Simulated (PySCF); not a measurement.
Atomic calculation, with input and output: Re²⁺

- system: Re²⁺, configuration 1s2 2s2 2p6 3s2 3p6 3d10 4s2 4p6 4d10 4f14 5s2 5p6 5d4 6s1, multiplicity 4.
- method: unrestricted r2SCAN, def2-QZVPPD with ECP60, scalar-relativistic core potential (PySCF)

## Input
```python
from pyscf import gto, scf, dft, mp, cc
mol = gto.M(atom="Re 0 0 0", charge=2, spin=3, symmetry="D2h",
            basis="def2-QZVPPD",
            ecp="def2-QZVPPD")
mf = dft.UKS(mol, xc="R2SCAN")
mf.irrep_nelec = {'Ag': (2, 2), 'B1g': (1, 0), 'B2g': (1, 0), 'B3g': (1, 0), 'B1u': (1, 1), 'B2u': (1, 1), 'B3u': (1, 1)}
mf.kernel()
```

The script is an equivalent of what the driver set up; the driver started from orbitals of its own, so the log can be shorter than this script's would be, and it computed the properties (radii, ⟨L²⟩, response) afterwards. It held the occupations shell by shell, which the script's counts by irreducible representation don't always enforce.

Hardware: 1 CPU thread, shared host.

## The program's output (extracts)
```
damping factor = 0
level_shift factor = 0
DIIS = <class 'pyscf.scf.diis.CDIIS'>
diis_start_cycle = 1
diis_space = 10
diis_damp = 0
SCF conv_tol = 1e-09
SCF conv_tol_grad = None
number electrons alpha = 8  beta = 5
XC functionals = R2SCAN
    J. W. Furness, A. D. Kaplan, J. Ning, J. P. Perdew, and J. Sun.,  J. Phys. Chem. Lett. 11, 8208-8215 (2020)
    J. W. Furness, A. D. Kaplan, J. Ning, J. P. Perdew, and J. Sun.,  J. Phys. Chem. Lett. 11, 9248-9248 (2020)
    J. W. Furness, A. D. Kaplan, J. Ning, J. P. Perdew, and J. Sun.,  J. Phys. Chem. Lett. 11, 8208-8215 (2020)
    J. W. Furness, A. D. Kaplan, J. Ning, J. P. Perdew, and J. Sun.,  J. Phys. Chem. Lett. 11, 9248-9248 (2020)
cycle= 1 E= -77.156102206875  delta_E= -0.0125  |g|= 0.104  |ddm|= 0.71
cycle= 2 E= -77.1499221715384  delta_E= 0.00618  |g|= 0.15  |ddm|= 1.01
cycle= 3 E= -77.1459412122159  delta_E= 0.00398  |g|= 0.0585  |ddm|= 0.543
cycle= 4 E= -77.1477449590469  delta_E= -0.0018  |g|= 0.0413  |ddm|= 0.087
cycle= 5 E= -77.14720953146  delta_E= 0.000535  |g|= 0.00935  |ddm|= 0.202
cycle= 6 E= -77.1471942558724  delta_E= 1.53e-05  |g|= 0.00234  |ddm|= 0.0448
cycle= 7 E= -77.1471905199118  delta_E= 3.74e-06  |g|= 0.000467  |ddm|= 0.01
cycle= 8 E= -77.1471904366827  delta_E= 8.32e-08  |g|= 0.000138  |ddm|= 0.00304
cycle= 9 E= -77.1471904211986  delta_E= 1.55e-08  |g|= 0.000111  |ddm|= 0.00147
cycle= 10 E= -77.1471904011277  delta_E= 2.01e-08  |g|= 8.92e-06  |ddm|= 0.00069
cycle= 11 E= -77.1471904010758  delta_E= 5.2e-11  |g|= 9.73e-07  |ddm|= 4.95e-05
converged SCF energy = -77.1471904010758  <S^2> = 4.7415376  2S+1 = 4.4683499
```

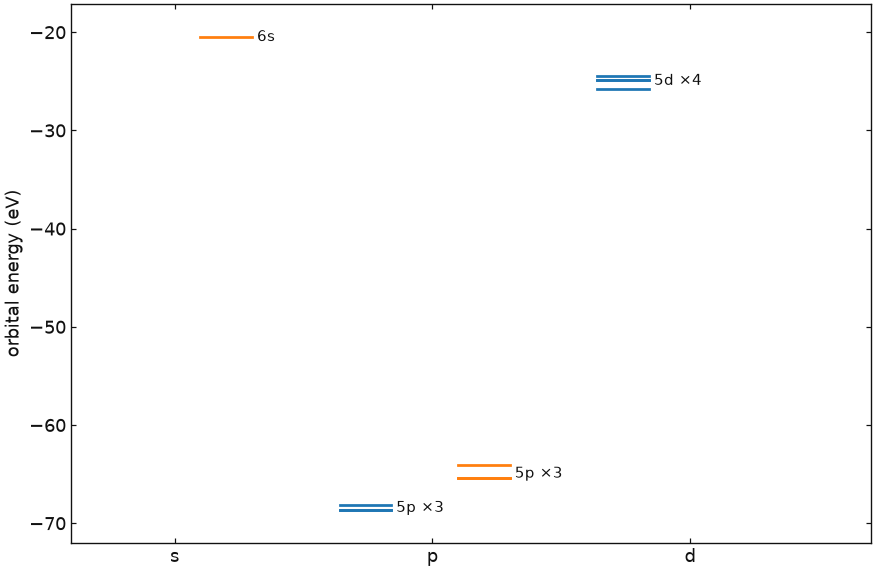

Orbital energies of the mean field, from the top down to −68.6 eV, by angular momentum, α spin at the left of each column and β at the right; ×n counts the orbitals under one label. Empty levels that the record names by l alone aren't drawn. The highest filled orbital is 6s β at −20.5 eV, the lowest empty one d α at −24.2 eV.

## Summary

| quantity | value |
| --- | --- |
| outcome | converged |
| total energy (valence electrons, under a core potential) | −77.147190 hartree |
| ⟨S²⟩ | 4.742 |
| ⟨L²⟩ | 6.14 |
| SCF iterations | 11 |
| CPU time | 3.7 s (integrals apart) |

## Notes

The driver held the occupations shell by shell, and empty d levels lie below the filled 6s. The script shown fixes the counts by irreducible representation only, so by itself it can fall to another configuration. This is not the ground configuration of the species. ⟨S²⟩ is 4.74 where a pure state of this multiplicity has 3.75, so the determinant is spin-contaminated.
